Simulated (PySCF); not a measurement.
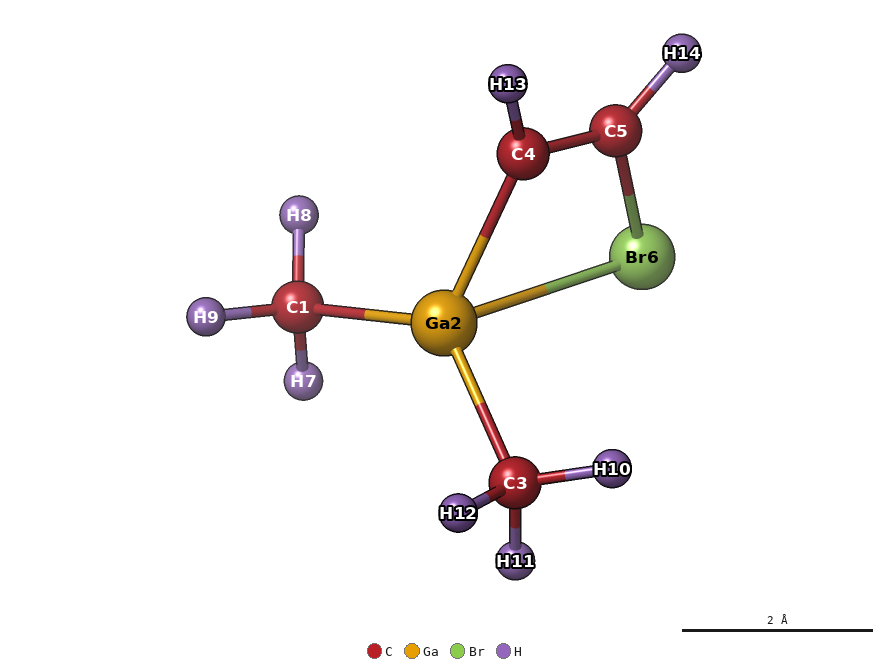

Orthographic view with a scale bar. The geometry was computed by an optimisation with GFN2-xTB. No frequency run is at hand to confirm it as a minimum.

Reconstruct the coordinates (Å) as seen: x to the right, y up, z towards the viewer, origin at the mean of the atomic positions.

```xyz
14
C4H8BrGa
C   -1.85  -0.04  -1.15
Ga  -0.31  -0.21   0.17
C    0.44  -1.89   1.02
C    0.53   1.58   0.77
C    1.51   1.82  -0.08
Br   1.79   0.49  -1.47
H   -1.79  -0.82  -1.91
H   -1.84   0.93  -1.65
H   -2.82  -0.14  -0.65
H    1.47  -1.74   1.37
H    0.45  -2.72   0.30
H   -0.16  -2.21   1.88
H    0.37   2.32   1.55
H    2.21   2.64  -0.16
```

Timing: the TDDFT B3LYP/def2-SVPD run behind this (14 atoms in its input) needed 1.8 min on one thread of Intel Xeon at 2.5 GHz, with a peak memory of 0.86 GiB. The host was shared with other jobs, which can slow a run.
